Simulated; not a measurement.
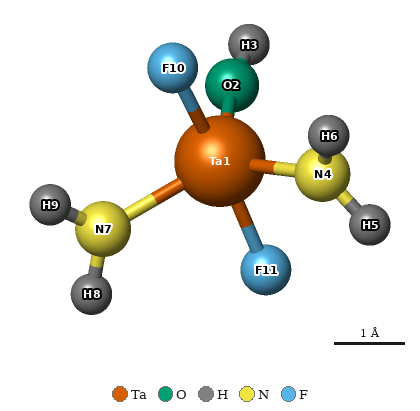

The input geometry (ball-and-stick view, seen at a tilt; atoms are numbered from 1 in the order of the input). Sticks mark near contacts. Bond lengths as drawn: F–Ta 1.90 Å, H–N 1.01 Å, H–O 0.95 Å, N–Ta 1.98 Å and O–Ta 1.88 Å.

## Molecular dynamics of TaN2H5OF2 (part 1 of 3)

System: TaN2H5OF2.
Method: RKS BHLYP-D4/def2-SVP.

It belongs to a series of runs on one base structure; here: dynamics from the start. Figures and captions count atoms from 1; the log counts them from 0 in places.

Input
```yaml
crystal:
  periodic: [false, false, false]
  atoms:
    - { symbol: Ta, position_ang: [0.492626, -0.069308, 0.078009] }
    - { symbol: O, position_ang: [2.36214, -0.207861, 0.169212] }
    - { symbol: H, position_ang: [3.282783, -0.269638, 0.385565] }
    - { symbol: "N", position_ang: [-0.60126, 0.000857, 1.725503] }
    - { symbol: H, position_ang: [-1.025446, -0.807, 2.155032] }
    - { symbol: H, position_ang: [-0.900268, 0.856566, 2.167565] }
    - { symbol: "N", position_ang: [-0.393549, 0.008542, -1.690536] }
    - { symbol: H, position_ang: [-0.746101, -0.798334, -2.182053] }
    - { symbol: H, position_ang: [-0.620549, 0.865024, -2.172032] }
    - { symbol: F, position_ang: [0.438244, 1.825404, 0.089796] }
    - { symbol: F, position_ang: [0.158479, -1.935052, 0.064239] }
basis:
  gaussian: { orbitals: def2-SVP }
hamiltonian:
  xc: { name: BHLYP }
  dispersion: d4
md:
  timestep: 0.5
  n_steps: 45
  ensemble: nve
  temperature: 100.0
  initial_velocities: maxwell_boltzmann
  seed: 193736
```

Command:
```bash
dft run input.yaml --threads 2 --pin off --max-ram 3072MiB --backend cpu --events-out ev --progress --plain --runs-dir out
```

The program's output
```
Engine: dft, x86_64-unknown-linux-gnu
Functional definition: BHLYP
  parameter a = 0.5
  exchange = (1 - a)*b88_x + a*exact_x
  correlation = lyp_c
1362 factors; integrals over basis functions are off by at most 2.8e-4 eV
mean field evaluation 1: about -12070.1021 eV, gradient 8.9e1 eV
mean field evaluation 2: about -12056.1119 eV, gradient 1.2e2 eV
mean field evaluation 4: about -12084.4724 eV, gradient 3.0e0 eV
mean field evaluation 8: about -12084.6373 eV, gradient 6.8e-1 eV
mean field evaluation 16: about -12084.6382 eV, gradient 6.4e-5 eV
mean field -12084.63822851 eV, -444.1022636358 hartree, gradient 6.9e-5 eV, S^2 0.000000; 0 other end points of the search recorded, 0 dependent functions left out
the calculation of the forces begins
reference -12084.63844069 eV, -444.1022714332 hartree; 29, 29 occupied and 98, 98 virtual orbitals, 1362 factors
md step     0: t =     0.00 fs  T =   100.0 K  F+E_penalty+E_count = -12084.89097502 eV  E_kin = 0.116334 eV  conserved = -12084.77464102 eV  (29 SCF iters)
these checks for a lower state are left out or cut short: starts, cluster_reference, orbital_swaps, neighbouring_geometries, increment
1362 factors; integrals over basis functions are off by at most 2.8e-4 eV
mean field -12084.63732345 eV, -444.1022303753 hartree, gradient 2.6e-5 eV, S^2 0.000000; 0 other end points of the search recorded, 0 dependent functions left out
[... from here on the field's lines of each further geometry are left out, up to the last ...]
md step     1: t =     0.50 fs  T =    99.3 K  F+E_penalty+E_count = -12084.89012991 eV  E_kin = 0.115512 eV  conserved = -12084.77461788 eV  (35 SCF iters, 3 dispersion substeps)
md step     2: t =     1.00 fs  T =    97.4 K  F+E_penalty+E_count = -12084.88790335 eV  E_kin = 0.113343 eV  conserved = -12084.77456053 eV  (35 SCF iters, 3 dispersion substeps)
md step     3: t =     1.50 fs  T =    95.1 K  F+E_penalty+E_count = -12084.88518279 eV  E_kin = 0.110687 eV  conserved = -12084.77449564 eV  (35 SCF iters, 3 dispersion substeps)
md step     4: t =     2.00 fs  T =    93.3 K  F+E_penalty+E_count = -12084.88297372 eV  E_kin = 0.108520 eV  conserved = -12084.77445398 eV  (35 SCF iters, 3 dispersion substeps)
md step     5: t =     2.50 fs  T =    92.4 K  F+E_penalty+E_count = -12084.88192515 eV  E_kin = 0.107470 eV  conserved = -12084.77445501 eV  (35 SCF iters, 3 dispersion substeps)
md step     6: t =     3.00 fs  T =    92.4 K  F+E_penalty+E_count = -12084.88202658 eV  E_kin = 0.107529 eV  conserved = -12084.77449758 eV  (35 SCF iters, 3 dispersion substeps)
md step     7: t =     3.50 fs  T =    92.9 K  F+E_penalty+E_count = -12084.88262574 eV  E_kin = 0.108065 eV  conserved = -12084.77456040 eV  (35 SCF iters, 3 dispersion substeps)
md step     8: t =     4.00 fs  T =    93.0 K  F+E_penalty+E_count = -12084.88275503 eV  E_kin = 0.108142 eV  conserved = -12084.77461327 eV  (35 SCF iters, 3 dispersion substeps)
md step     9: t =     4.50 fs  T =    91.9 K  F+E_penalty+E_count = -12084.88159921 eV  E_kin = 0.106968 eV  conserved = -12084.77463141 eV  (35 SCF iters, 3 dispersion substeps)
md step    10: t =     5.00 fs  T =    89.6 K  F+E_penalty+E_count = -12084.87887970 eV  E_kin = 0.104273 eV  conserved = -12084.77460658 eV  (35 SCF iters, 3 dispersion substeps)
md step    11: t =     5.50 fs  T =    86.3 K  F+E_penalty+E_count = -12084.87498411 eV  E_kin = 0.100434 eV  conserved = -12084.77454997 eV  (35 SCF iters, 3 dispersion substeps)
md step    12: t =     6.00 fs  T =    82.8 K  F+E_penalty+E_count = -12084.87079339 eV  E_kin = 0.096307 eV  conserved = -12084.77448667 eV  (35 SCF iters, 3 dispersion substeps)
md step    13: t =     6.50 fs  T =    79.8 K  F+E_penalty+E_count = -12084.86729096 eV  E_kin = 0.092846 eV  conserved = -12084.77444472 eV  (35 SCF iters, 3 dispersion substeps)
md step    14: t =     7.00 fs  T =    78.0 K  F+E_penalty+E_count = -12084.86512667 eV  E_kin = 0.090684 eV  conserved = -12084.77444267 eV  (35 SCF iters, 3 dispersion substeps)
md step    15: t =     7.50 fs  T =    77.2 K  F+E_penalty+E_count = -12084.86432841 eV  E_kin = 0.089847 eV  conserved = -12084.77448139 eV  (35 SCF iters, 3 dispersion substeps)
md step    16: t =     8.00 fs  T =    77.1 K  F+E_penalty+E_count = -12084.86429094 eV  E_kin = 0.089748 eV  conserved = -12084.77454316 eV  (45 SCF iters, 3 dispersion substeps)
md step    17: t =     8.50 fs  T =    76.9 K  F+E_penalty+E_count = -12084.86405222 eV  E_kin = 0.089453 eV  conserved = -12084.77459950 eV  (35 SCF iters, 3 dispersion substeps)
md step    18: t =     9.00 fs  T =    75.7 K  F+E_penalty+E_count = -12084.86273714 eV  E_kin = 0.088113 eV  conserved = -12084.77462384 eV  (35 SCF iters, 3 dispersion substeps)
md step    19: t =     9.50 fs  T =    73.4 K  F+E_penalty+E_count = -12084.85996973 eV  E_kin = 0.085366 eV  conserved = -12084.77460380 eV  (35 SCF iters, 3 dispersion substeps)
md step    20: t =    10.00 fs  T =    70.1 K  F+E_penalty+E_count = -12084.85606288 eV  E_kin = 0.081515 eV  conserved = -12084.77454783 eV  (27 SCF iters, 3 dispersion substeps)
md step    21: t =    10.50 fs  T =    66.5 K  F+E_penalty+E_count = -12084.85188740 eV  E_kin = 0.077406 eV  conserved = -12084.77448159 eV  (26 SCF iters, 3 dispersion substeps)
md step    22: t =    11.00 fs  T =    63.6 K  F+E_penalty+E_count = -12084.84847281 eV  E_kin = 0.074037 eV  conserved = -12084.77443628 eV  (28 SCF iters, 3 dispersion substeps)
md step    23: t =    11.50 fs  T =    62.0 K  F+E_penalty+E_count = -12084.84652411 eV  E_kin = 0.072091 eV  conserved = -12084.77443326 eV  (28 SCF iters, 3 dispersion substeps)
md step    24: t =    12.00 fs  T =    61.6 K  F+E_penalty+E_count = -12084.84609163 eV  E_kin = 0.071618 eV  conserved = -12084.77447326 eV  (27 SCF iters, 3 dispersion substeps)
md step    25: t =    12.50 fs  T =    61.9 K  F+E_penalty+E_count = -12084.84655825 eV  E_kin = 0.072022 eV  conserved = -12084.77453639 eV  (34 SCF iters, 3 dispersion substeps)
md step    26: t =    13.00 fs  T =    62.2 K  F+E_penalty+E_count = -12084.84694550 eV  E_kin = 0.072353 eV  conserved = -12084.77459242 eV  (35 SCF iters, 3 dispersion substeps)
md step    27: t =    13.50 fs  T =    61.7 K  F+E_penalty+E_count = -12084.84638143 eV  E_kin = 0.071766 eV  conserved = -12084.77461540 eV  (36 SCF iters, 3 dispersion substeps)
md step    28: t =    14.00 fs  T =    60.1 K  F+E_penalty+E_count = -12084.84450415 eV  E_kin = 0.069909 eV  conserved = -12084.77459531 eV  (36 SCF iters, 3 dispersion substeps)
md step    29: t =    14.50 fs  T =    57.7 K  F+E_penalty+E_count = -12084.84162029 eV  E_kin = 0.067078 eV  conserved = -12084.77454179 eV  (36 SCF iters, 3 dispersion substeps)
md step    30: t =    15.00 fs  T =    55.1 K  F+E_penalty+E_count = -12084.83855758 eV  E_kin = 0.064078 eV  conserved = -12084.77447915 eV  (36 SCF iters, 3 dispersion substeps)
md step    31: t =    15.50 fs  T =    53.2 K  F+E_penalty+E_count = -12084.83628586 eV  E_kin = 0.061850 eV  conserved = -12084.77443599 eV  (35 SCF iters, 3 dispersion substeps)
md step    32: t =    16.00 fs  T =    52.5 K  F+E_penalty+E_count = -12084.83547400 eV  E_kin = 0.061042 eV  conserved = -12084.77443200 eV  (35 SCF iters, 3 dispersion substeps)
md step    33: t =    16.50 fs  T =    53.0 K  F+E_penalty+E_count = -12084.83618150 eV  E_kin = 0.061712 eV  conserved = -12084.77446972 eV  (35 SCF iters, 3 dispersion substeps)
md step    34: t =    17.00 fs  T =    54.4 K  F+E_penalty+E_count = -12084.83782204 eV  E_kin = 0.063289 eV  conserved = -12084.77453255 eV  (36 SCF iters, 3 dispersion substeps)
md step    35: t =    17.50 fs  T =    55.7 K  F+E_penalty+E_count = -12084.83942180 eV  E_kin = 0.064830 eV  conserved = -12084.77459222 eV  (35 SCF iters, 3 dispersion substeps)
md step    36: t =    18.00 fs  T =    56.3 K  F+E_penalty+E_count = -12084.84005930 eV  E_kin = 0.065438 eV  conserved = -12084.77462137 eV  (36 SCF iters, 3 dispersion substeps)
md step    37: t =    18.50 fs  T =    55.6 K  F+E_penalty+E_count = -12084.83928880 eV  E_kin = 0.064682 eV  conserved = -12084.77460641 eV  (35 SCF iters, 3 dispersion substeps)
md step    38: t =    19.00 fs  T =    54.0 K  F+E_penalty+E_count = -12084.83734969 eV  E_kin = 0.062795 eV  conserved = -12084.77455427 eV  (35 SCF iters, 3 dispersion substeps)
md step    39: t =    19.50 fs  T =    52.1 K  F+E_penalty+E_count = -12084.83505636 eV  E_kin = 0.060566 eV  conserved = -12084.77448987 eV  (35 SCF iters, 3 dispersion substeps)
md step    40: t =    20.00 fs  T =    50.7 K  F+E_penalty+E_count = -12084.83341056 eV  E_kin = 0.058966 eV  conserved = -12084.77444448 eV  (36 SCF iters, 3 dispersion substeps)
md step    41: t =    20.50 fs  T =    50.4 K  F+E_penalty+E_count = -12084.83311728 eV  E_kin = 0.058677 eV  conserved = -12084.77444034 eV  (35 SCF iters, 3 dispersion substeps)
md step    42: t =    21.00 fs  T =    51.4 K  F+E_penalty+E_count = -12084.83424131 eV  E_kin = 0.059762 eV  conserved = -12084.77447948 eV  (36 SCF iters, 3 dispersion substeps)
md step    43: t =    21.50 fs  T =    53.0 K  F+E_penalty+E_count = -12084.83617472 eV  E_kin = 0.061632 eV  conserved = -12084.77454313 eV  (45 SCF iters, 3 dispersion substeps)
md step    44: t =    22.00 fs  T =    54.4 K  F+E_penalty+E_count = -12084.83792649 eV  E_kin = 0.063325 eV  conserved = -12084.77460144 eV  (35 SCF iters, 3 dispersion substeps)
the calculation of the forces begins
reference -12084.58667215 eV, -444.1003689746 hartree; 29, 29 occupied and 98, 98 virtual orbitals, 1362 factors
1362 factors; integrals over basis functions are off by at most 2.7e-4 eV
mean field evaluation 384: about -12084.5865 eV, gradient 2.2e-3 eV
mean field -12084.58646028 eV, -444.1003611884 hartree, gradient 2.7e-5 eV, S^2 0.000000; 1 other end points of the search recorded, 0 dependent functions left out
the calculation of the forces begins
reference -12084.58667215 eV, -444.1003689746 hartree; 29, 29 occupied and 98, 98 virtual orbitals, 1362 factors
md step    45: t =    22.50 fs  T =    55.0 K  F+E_penalty+E_count = -12084.83858506 eV  E_kin = 0.063957 eV  conserved = -12084.77462793 eV  (46 SCF iters, 3 dispersion substeps)
```

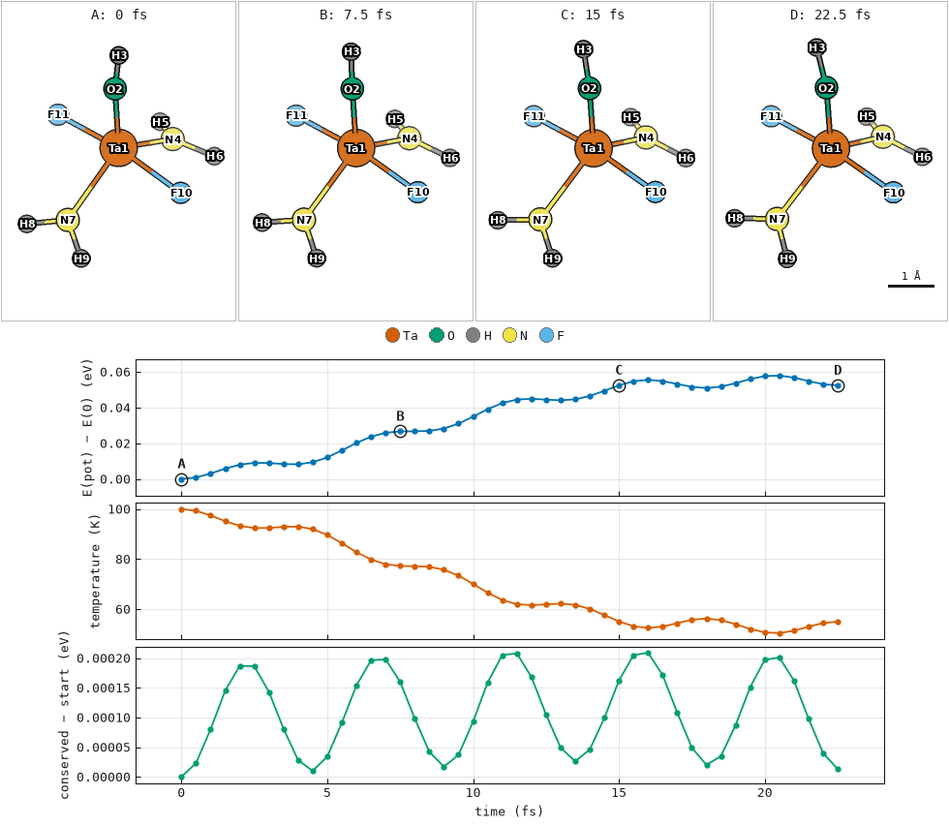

Frames of the molecular dynamics (ball-and-stick, seen at a tilt) above the curves, on which the letters mark them. The trajectory kept here has 46 frames over 22.5 fs. The temperature starts at 100 K, ranges from 50 to 100 K and averages 56 K over the second half. The potential energy ends 0.052 eV above its first value. The conserved quantity stays within 0.00021 eV. After an unweighted best fit of the last frame on the first, the root-mean-square displacement is 0.15 Å, and H3 has moved furthest (0.34 Å).

```
Total energy: -12084.83879693 eV, -444.1096343893 hartree
Atom 0 at     0.494540    -0.053062     0.073278 Å, force    -0.240064    -0.214868     0.050177 eV/Å
Atom 1 at     2.373701    -0.224935     0.182657 Å, force    -0.080302    -0.175826    -0.026683 eV/Å
Atom 2 at     3.125094    -0.744977     0.446141 Å, force     0.005320     0.060056    -0.010554 eV/Å
Atom 3 at    -0.579208    -0.071459     1.738790 Å, force    -0.016238     0.174933    -0.087226 eV/Å
Atom 4 at    -0.914397    -0.939903     2.124685 Å, force    -0.080127    -0.007826     0.017136 eV/Å
Atom 5 at    -1.024601     0.724339     2.170896 Å, force     0.109380     0.001345     0.025663 eV/Å
Atom 6 at    -0.402339    -0.071374    -1.700311 Å, force     0.141956     0.231362    -0.003276 eV/Å
Atom 7 at    -0.629968    -0.925948    -2.187135 Å, force    -0.060739     0.038956     0.074065 eV/Å
Atom 8 at    -0.667746     0.739350    -2.240834 Å, force     0.038883    -0.028829     0.047591 eV/Å
Atom 9 at     0.437931     1.830141     0.109800 Å, force    -0.112149     0.092533    -0.080346 eV/Å
Atom 10 at     0.126460    -1.915185     0.077525 Å, force     0.294079    -0.171836    -0.006546 eV/Å
Dipole moment:     0.018809    -0.157878     0.025732 e Å
```

Trajectory as extended XYZ (Å, eV, eV/Å), 46 frames, from step=0 to step=45
```
11
Properties=species:S:1:pos:R:3:forces:R:3 step=0 time_fs=0.0 energy=-12084.89098 temperature=100.0
Ta    0.4926   -0.0693    0.0780    0.0004  -0.0013   0.0010
O     2.3621   -0.2079    0.1692   -0.0002   0.0003   0.0003
H     3.2828   -0.2696    0.3856    0.0006  -0.0008  -0.0006
N    -0.6013    0.0009    1.7255   -0.0016   0.0006   0.0013
H    -1.0254   -0.8070    2.1550    0.0002   0.0001   0.0005
H    -0.9003    0.8566    2.1676   -0.0002  -0.0002  -0.0002
N    -0.3935    0.0085   -1.6905   -0.0023   0.0004  -0.0030
H    -0.7461   -0.7983   -2.1821    0.0008   0.0002   0.0000
H    -0.6205    0.8650   -2.1720    0.0004  -0.0002   0.0005
F     0.4382    1.8254    0.0898    0.0000  -0.0061   0.0001
F     0.1585   -1.9351    0.0642    0.0019   0.0071   0.0001
11
Properties=species:S:1:pos:R:3:forces:R:3 step=1 time_fs=0.5 energy=-12084.89013 temperature=99.3
Ta    0.4927   -0.0689    0.0780   -0.0141  -0.0142  -0.0117
O     2.3616   -0.2079    0.1695    0.0190  -0.0069   0.0010
H     3.2810   -0.2815    0.3875    0.0031  -0.0002  -0.0002
N    -0.6006   -0.0007    1.7258    0.0953  -0.0553  -0.1241
H    -1.0197   -0.8098    2.1525   -0.0519  -0.0881   0.0524
H    -0.9046    0.8506    2.1645   -0.0506   0.1469   0.0808
N    -0.3940    0.0062   -1.6907   -0.0666  -0.0059  -0.1201
H    -0.7433   -0.8028   -2.1867    0.0456   0.1017   0.0720
H    -0.6223    0.8638   -2.1741    0.0240  -0.0830   0.0489
F     0.4385    1.8244    0.0904   -0.0085   0.0320  -0.0025
F     0.1576   -1.9336    0.0645    0.0046  -0.0268   0.0035
11
Properties=species:S:1:pos:R:3:forces:R:3 step=2 time_fs=1.0 energy=-12084.88790 temperature=97.4
Ta    0.4928   -0.0685    0.0779   -0.0291  -0.0271  -0.0248
O     2.3611   -0.2079    0.1697    0.0474  -0.0151   0.0038
H     3.2791   -0.2934    0.3895   -0.0033   0.0011  -0.0019
N    -0.6000   -0.0023    1.7260    0.1819  -0.1043  -0.2343
H    -1.0140   -0.8127    2.1501   -0.0977  -0.1659   0.0985
H    -0.9090    0.8450    2.1616   -0.0972   0.2764   0.1528
N    -0.3944    0.0039   -1.6909   -0.1215  -0.0101  -0.2238
H    -0.7404   -0.8070   -2.1912    0.0839   0.1900   0.1367
H    -0.6240    0.8624   -2.1760    0.0450  -0.1546   0.0914
F     0.4387    1.8234    0.0909   -0.0169   0.0704  -0.0052
F     0.1566   -1.9322    0.0647    0.0074  -0.0609   0.0067
11
Properties=species:S:1:pos:R:3:forces:R:3 step=3 time_fs=1.5 energy=-12084.88518 temperature=95.1
Ta    0.4929   -0.0681    0.0778   -0.0444  -0.0398  -0.0385
O     2.3606   -0.2079    0.1699    0.0836  -0.0242   0.0084
H     3.2773   -0.3052    0.3914   -0.0173   0.0035  -0.0054
N    -0.5993   -0.0040    1.7262    0.2463  -0.1391  -0.3148
H    -1.0086   -0.8161    2.1479   -0.1324  -0.2225   0.1335
H    -0.9137    0.8401    2.1591   -0.1330   0.3706   0.2067
N    -0.3949    0.0015   -1.6911   -0.1609  -0.0104  -0.3030
H    -0.7373   -0.8108   -2.1954    0.1116   0.2552   0.1878
H    -0.6256    0.8605   -2.1777    0.0612  -0.2071   0.1236
F     0.4390    1.8224    0.0915   -0.0252   0.1088  -0.0081
F     0.1557   -1.9308    0.0650    0.0104  -0.0949   0.0097
11
Properties=species:S:1:pos:R:3:forces:R:3 step=4 time_fs=2.0 energy=-12084.88297 temperature=93.3
Ta    0.4930   -0.0677    0.0778   -0.0599  -0.0524  -0.0530
O     2.3601   -0.2080    0.1702    0.1251  -0.0344   0.0142
H     3.2754   -0.3171    0.3933   -0.0365   0.0069  -0.0102
N    -0.5986   -0.0056    1.7264    0.2789  -0.1542  -0.3545
H    -1.0036   -0.8200    2.1461   -0.1523  -0.2496   0.1536
H    -0.9187    0.8360    2.1571   -0.1521   0.4155   0.2357
N    -0.3954   -0.0008   -1.6914   -0.1805  -0.0054  -0.3498
H    -0.7339   -0.8139   -2.1991    0.1261   0.2899   0.2207
H    -0.6271    0.8582   -2.1791    0.0710  -0.2347   0.1423
F     0.4392    1.8215    0.0921   -0.0332   0.1473  -0.0113
F     0.1548   -1.9294    0.0652    0.0134  -0.1288   0.0123
```

Cost: the BHLYP-D4/def2-SVP dynamics run behind this (11 atoms in its input) took 15 min (wall time) on 2 threads of Intel Xeon at 2.5 GHz (Skylake/Cascade Lake), with a peak memory of 0.33 GiB. The host was shared, so the time is rough. The program was a development build.
